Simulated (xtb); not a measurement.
Geometry relaxation of Si2F6 (part 1 of 3)

- system: Si2F6, SMILES F[Si](F)(F)[Si](F)(F)F
- method: GFN2-xTB (xtb 6.7.1 later snapshot)

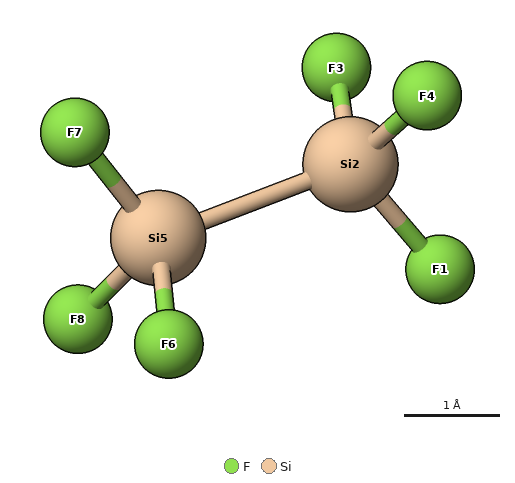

The starting structure (ball-and-stick view, seen at a tilt; atoms are numbered from 1 in the order of the input). Bond lengths as drawn: F–Si 1.50 to 1.70 Å and Si–Si 2.25 Å.

### Summary

```json
{"quantity": "outcome", "value": "converged"}
{"quantity": "electrons treated", "value": "50"}
{"quantity": "total energy", "value": "−32.232040 hartree"}
{"quantity": "dispersion energy", "value": "−0.005790 hartree"}
{"quantity": "basis functions", "value": "44"}
{"quantity": "HOMO", "value": "−13.23 eV"}
{"quantity": "LUMO", "value": "−6.97 eV"}
{"quantity": "dipole moment", "value": "0.01 D"}
{"quantity": "hardware", "value": "1 thread of Arm Neoverse V1, 24 GiB of memory available, shared host"}
{"quantity": "peak memory", "value": "0.072 GiB"}
```

### Notes

Settings noted for this run: method = gfn2-xtb; task = optimise; x = {"opt_engine": "lbfgs"}; opt_level = normal; partner = base.

### Input file (coord)
```
$coord
      0.657927047550     -3.509750536745      2.440278933774  f
      1.430447087297     -1.517374489030      0.320743215133  si
      1.752834364158     -3.150267936057     -2.008022980027  f
      4.061947407622     -0.655980629641      0.893802662425  f
     -1.508341598154      1.486156213451     -0.381138862076  si
     -1.879842856994      3.421027895194      2.155856254757  f
     -0.526439903798      3.688632011702     -2.320753756392  f
     -4.358653306449      0.650897266366     -0.816342788577  f
$end
```

### File xtb.inp
```
$opt
   engine=lbfgs
$end
```

Command:
```bash
xtb coord --input xtb.inp -o normal --gfn 2 -P 1 | tee xtb.out
```

### Output
```
* xtb version 6.7.1
   ID    Z sym.   atoms
    1    9 f      1, 3, 4, 6-8
    2   14 si     2, 5

           -------------------------------------------------
          |                Calculation Setup                |
           -------------------------------------------------

          program call               : xtb coord --input xtb.inp -o normal --gfn 2 -P 1
          coordinate file            : coord
          omp threads                :                     1

           -------------------------------------------------
          |                 G F N 2 - x T B                 |
           -------------------------------------------------

      * Hamiltonian:
        H0-scaling (s, p, d)           1.850000    2.230000    2.230000
        zeta-weighting                 0.500000
      * Dispersion:
        s8                             2.700000
        a1                             0.520000
        a2                             5.000000
        s9                             5.000000
      * Repulsion:
        kExp                           1.500000    1.000000
        rExp                           1.000000
      * Coulomb:
        alpha                          2.000000
        third order                    shell-resolved
        anisotropic                    true
        a3                             3.000000
        a5                             4.000000
        cn-shift                       1.200000
        cn-exp                         4.000000
        max-rad                        5.000000

          ...................................................
          :                      SETUP                      :
          :.................................................:
          :  # basis functions                  44          :
          :  # atomic orbitals                  42          :
          :  # shells                           18          :
          :  # electrons                        50          :
          :  max. iterations                   250          :
          :  Hamiltonian                  GFN2-xTB          :
          :  restarted?                      false          :
          :  GBSA solvation                  false          :
          :  PC potential                    false          :
          :  electronic temp.          300.0000000     K    :
          :  accuracy                    1.0000000          :
          :  -> integral cutoff          0.2500000E+02      :
          :  -> integral neglect         0.1000000E-07      :
          :  -> SCF convergence          0.1000000E-05 Eh   :
          :  -> wf. convergence          0.1000000E-03 e    :
          :  Broyden damping             0.4000000          :
          :  net charge                          0          :
          :  unpaired electrons                  0          :
          ...................................................

 iter      E             dE          RMSdq      gap      omega  full diag
   1    -32.2454491 -0.322454E+02  0.822E+00    6.23       0.0  T
   2    -32.3123674 -0.669183E-01  0.487E+00    5.77       1.0  T
   3    -32.3183239 -0.595652E-02  0.191E+00    5.94       1.0  T
   4    -32.3197304 -0.140653E-02  0.835E-01    5.77       1.0  T
   5    -32.3205722 -0.841778E-03  0.368E-01    5.89       1.0  T
   6    -32.3211906 -0.618413E-03  0.941E-02    5.85       1.0  T
   7    -32.3212205 -0.299163E-04  0.614E-02    5.84       1.0  T
   8    -32.3212179  0.268456E-05  0.469E-02    5.84       1.0  T
   9    -32.3212263 -0.846978E-05  0.458E-03    5.84       7.7  T
  10    -32.3212263 -0.213391E-07  0.253E-03    5.84      14.0  T
  11    -32.3212264 -0.255068E-07  0.357E-04    5.84      99.2  T
  12    -32.3212264 -0.236568E-09  0.182E-04    5.84     194.2  T

   *** convergence criteria satisfied after 12 iterations ***

         #    Occupation            Energy/Eh            Energy/eV
      -------------------------------------------------------------
         1        2.0000           -0.9943345             -27.0572
       ...           ...                  ...                  ...
        19        2.0000           -0.5573083             -15.1651
        20        2.0000           -0.5557309             -15.1222
        21        2.0000           -0.5521764             -15.0255
        22        2.0000           -0.5451842             -14.8352
        23        2.0000           -0.5281527             -14.3718
        24        2.0000           -0.5254009             -14.2969
        25        2.0000           -0.4859272             -13.2228 (HOMO)
        26                         -0.2713693              -7.3843 (LUMO)
        27                         -0.2510372              -6.8311
        28                         -0.1603295              -4.3628
        29                         -0.1540538              -4.1920
        30                         -0.1186335              -3.2282
       ...                                ...                  ...
        42                          1.3021261              35.4327
      -------------------------------------------------------------
                  HL-Gap            0.2145580 Eh            5.8384 eV
             Fermi-level           -0.3786482 Eh          -10.3035 eV

 SCC (total)                   0 d,  0 h,  0 min,  0.008 sec
 SCC setup                      ...        0 min,  0.000 sec (  0.934%)
 Dispersion                     ...        0 min,  0.000 sec (  0.346%)
 classical contributions        ...        0 min,  0.000 sec (  0.079%)
 integral evaluation            ...        0 min,  0.001 sec ( 14.734%)
 iterations                     ...        0 min,  0.005 sec ( 57.528%)
 molecular gradient             ...        0 min,  0.002 sec ( 25.194%)
 printout                       ...        0 min,  0.000 sec (  0.999%)

         :::::::::::::::::::::::::::::::::::::::::::::::::::::
         ::                     SUMMARY                     ::
         :::::::::::::::::::::::::::::::::::::::::::::::::::::
         :: total energy             -32.211178844892 Eh    ::
         :: gradient norm              0.161220945531 Eh/a0 ::
         :: HOMO-LUMO gap              5.838419249140 eV    ::
         ::.................................................::
         :: SCC energy               -32.321220631991 Eh    ::
         :: -> isotropic ES            0.088166557938 Eh    ::
         :: -> anisotropic ES          0.001863188120 Eh    ::
         :: -> anisotropic XC         -0.007506592542 Eh    ::
         :: -> dispersion             -0.005783557481 Eh    ::
         :: repulsion energy           0.110041787099 Eh    ::
         :: add. restraining           0.000000000000 Eh    ::
         :: total charge               0.000000000000 e     ::
         :::::::::::::::::::::::::::::::::::::::::::::::::::::

      -----------------------------------------------------------
     |                       L-ANC optimizer                     |
      -----------------------------------------------------------
          low memory version by Sebastian Ehlert

          ...................................................
          :                      SETUP                      :
          :.................................................:
          :   energy convergence        0.5000000E-05 Eh    :
          :   grad. convergence         0.1000000E-02 Eh/a0 :
          :   optimization log               true           :
          :   writing optlog all                1     steps :
          :   Hessian reset                    20     steps :
          :   maximium step len.        1.0000000     a0    :
          :   LBFGS images                     20           :
          ...................................................
 * calculating model hessian...
Using Lindh-Hessian (1995)
 Shifting diagonal of input Hessian by    1.0000000000000000E-002
 Lowest  eigenvalues of input Hessian
    0.000000    0.000000    0.000000    0.000000    0.000000    0.000000
    0.012511    0.014766    0.016019    0.025076    0.027603    0.037773
    0.120633    0.142293    0.217896    0.267296    0.311090    0.395626
 Highest eigenvalues
    1.129627    1.358290    1.549902    1.912009    2.258931    2.512603

........................................................................
.............................. CYCLE    1 ..............................
........................................................................

 iter      E             dE          RMSdq      gap      omega  full diag
   1    -32.3238811 -0.323239E+02  0.805E-01    6.00       0.0  T
   2    -32.3241266 -0.245480E-03  0.453E-01    6.00       1.0  T
   3    -32.3241539 -0.272763E-04  0.260E-01    6.00       1.0  T
   4    -32.3241123  0.415702E-04  0.108E-01    5.99       1.0  T
   5    -32.3241617 -0.494068E-04  0.369E-02    5.99       1.0  T
   6    -32.3241621 -0.383316E-06  0.106E-02    5.99       3.3  T
   7    -32.3241624 -0.274278E-06  0.271E-03    5.99      13.0  T
   8    -32.3241624 -0.340055E-08  0.654E-04    5.99      54.1  T
   9    -32.3241624 -0.202292E-09  0.231E-04    5.99     153.2  T
     SCC iter.                  ...        0 min,  0.003 sec
     gradient                   ...        0 min,  0.002 sec
 * total energy  :   -32.2243579 Eh     change       -0.1317907E-01 Eh
   gradient norm :     0.0871683 Eh/a0  converged?    E=F G=F D=F
   step length   :     0.1869516 a0

........................................................................
.............................. CYCLE    2 ..............................
........................................................................

 iter      E             dE          RMSdq      gap      omega  full diag
   1    -32.3281911 -0.323282E+02  0.102E+00    6.17       0.0  T
   2    -32.3286647 -0.473612E-03  0.525E-01    6.17       1.0  T
   3    -32.3287190 -0.542373E-04  0.310E-01    6.16       1.0  T
   4    -32.3286466  0.723402E-04  0.163E-01    6.16       1.0  T
   5    -32.3287344 -0.877837E-04  0.527E-02    6.16       1.0  T
   6    -32.3287344  0.553973E-07  0.203E-02    6.16       1.7  T
   7    -32.3287355 -0.111078E-05  0.435E-03    6.16       8.1  T
   8    -32.3287355 -0.119605E-07  0.114E-03    6.16      31.0  T
   9    -32.3287355 -0.801471E-09  0.297E-04    6.16     119.0  T
  10    -32.3287355 -0.369198E-10  0.105E-04    6.16     335.5  T
     SCC iter.                  ...        0 min,  0.003 sec
     gradient                   ...        0 min,  0.002 sec
 * total energy  :   -32.2312446 Eh     change       -0.6886685E-02 Eh
   gradient norm :     0.0101371 Eh/a0  converged?    E=F G=F D=F
   step length   :     0.2735679 a0

........................................................................
.............................. CYCLE    3 ..............................
........................................................................

 iter      E             dE          RMSdq      gap      omega  full diag
   1    -32.3312672 -0.323313E+02  0.392E-01    6.19       0.0  T
   2    -32.3312753 -0.805694E-05  0.272E-01    6.19       1.0  T
   3    -32.3312725  0.275898E-05  0.467E-02    6.19       1.0  T
   4    -32.3312766 -0.408659E-05  0.291E-02    6.18       1.2  T
   5    -32.3312774 -0.746182E-06  0.747E-03    6.18       4.7  T
   6    -32.3312774 -0.530787E-08  0.779E-04    6.18      45.4  T
   7    -32.3312774 -0.386958E-08  0.349E-04    6.18     101.2  T
     SCC iter.                  ...        0 min,  0.002 sec
     gradient                   ...        0 min,  0.002 sec
 * total energy  :   -32.2315950 Eh     change       -0.3503940E-03 Eh
   gradient norm :     0.0077038 Eh/a0  converged?    E=F G=F D=F
   step length   :     0.1166518 a0

........................................................................
.............................. CYCLE    4 ..............................
........................................................................

 iter      E             dE          RMSdq      gap      omega  full diag
   1    -32.3301925 -0.323302E+02  0.490E-01    6.22       0.0  T
   2    -32.3302005 -0.790989E-05  0.326E-01    6.22       1.0  T
   3    -32.3302019 -0.139219E-05  0.548E-02    6.22       1.0  T
   4    -32.3302025 -0.660104E-06  0.210E-02    6.22       1.7  T
   5    -32.3302032 -0.715073E-06  0.854E-03    6.22       4.1  T
   6    -32.3302032  0.142766E-07  0.162E-03    6.22      21.8  T
   7    -32.3302032 -0.211798E-07  0.456E-04    6.22      77.5  T
   8    -32.3302032 -0.337145E-09  0.195E-04    6.22     181.2  T
     SCC iter.                  ...        0 min,  0.003 sec
     gradient                   ...        0 min,  0.002 sec
 * total energy  :   -32.2319143 Eh     change       -0.3193102E-03 Eh
   gradient norm :     0.0053361 Eh/a0  converged?    E=F G=F D=F
   step length   :     0.1689279 a0

........................................................................
.............................. CYCLE    5 ..............................
........................................................................

 iter      E             dE          RMSdq      gap      omega  full diag
   1    -32.3305241 -0.323305E+02  0.185E-01    6.24       0.0  T
   2    -32.3305253 -0.121587E-05  0.122E-01    6.24       1.0  T
   3    -32.3305255 -0.200050E-06  0.149E-02    6.24       2.4  T
   4    -32.3305256 -0.677427E-07  0.514E-03    6.24       6.9  T
   5    -32.3305257 -0.940761E-07  0.238E-03    6.24      14.8  T
   6    -32.3305256  0.316597E-08  0.119E-03    6.24      29.7  T
   7    -32.3305257 -0.453620E-08  0.237E-04    6.24     149.1  T
   8    -32.3305257 -0.591172E-10  0.527E-05    6.24     670.3  T
     SCC iter.                  ...        0 min,  0.003 sec
     gradient                   ...        0 min,  0.002 sec
 * total energy  :   -32.2319907 Eh     change       -0.7636636E-04 Eh
   gradient norm :     0.0033436 Eh/a0  converged?    E=F G=F D=F
   step length   :     0.0492576 a0

........................................................................
.............................. CYCLE    6 ..............................
........................................................................

 iter      E             dE          RMSdq      gap      omega  full diag
   1    -32.3308635 -0.323309E+02  0.146E-01    6.25       0.0  T
   2    -32.3308647 -0.122711E-05  0.101E-01    6.25       1.0  T
   3    -32.3308649 -0.169230E-06  0.195E-02    6.25       1.8  T
   4    -32.3308649 -0.640331E-07  0.432E-03    6.25       8.2  T
   5    -32.3308650 -0.314972E-07  0.224E-03    6.25      15.8  T
   6    -32.3308650  0.329827E-09  0.556E-04    6.25      63.6  T
   7    -32.3308650 -0.127431E-08  0.196E-04    6.25     180.3  T
     SCC iter.                  ...        0 min,  0.002 sec
     gradient                   ...        0 min,  0.002 sec
 * total energy  :   -32.2320315 Eh     change       -0.4084629E-04 Eh
   gradient norm :     0.0022635 Eh/a0  converged?    E=F G=F D=F
   step length   :     0.0542139 a0

........................................................................
.............................. CYCLE    7 ..............................
........................................................................

 iter      E             dE          RMSdq      gap      omega  full diag
   1    -32.3309710 -0.323310E+02  0.338E-02    6.25       0.0  T
   2    -32.3309711 -0.114536E-06  0.217E-02    6.25       1.6  T
   3    -32.3309711 -0.125956E-07  0.650E-03    6.25       5.4  T
   4    -32.3309711  0.175083E-08  0.148E-03    6.25      23.8  T
   5    -32.3309711 -0.823405E-08  0.809E-04    6.25      43.7  T
   6    -32.3309711 -0.189502E-10  0.120E-04    6.25     295.0  T
     SCC iter.                  ...        0 min,  0.002 sec
     gradient                   ...        0 min,  0.002 sec
 * total energy  :   -32.2320373 Eh     change       -0.5743467E-05 Eh
   gradient norm :     0.0014805 Eh/a0  converged?    E=F G=F D=F
   step length   :     0.0153099 a0

........................................................................
.............................. CYCLE    8 ..............................
........................................................................
```

The xtb run behind this (8 atoms in its input) needed 0.08 s (wall time) on one thread of Arm Neoverse V1. The machine was shared with other jobs, which can slow a run.
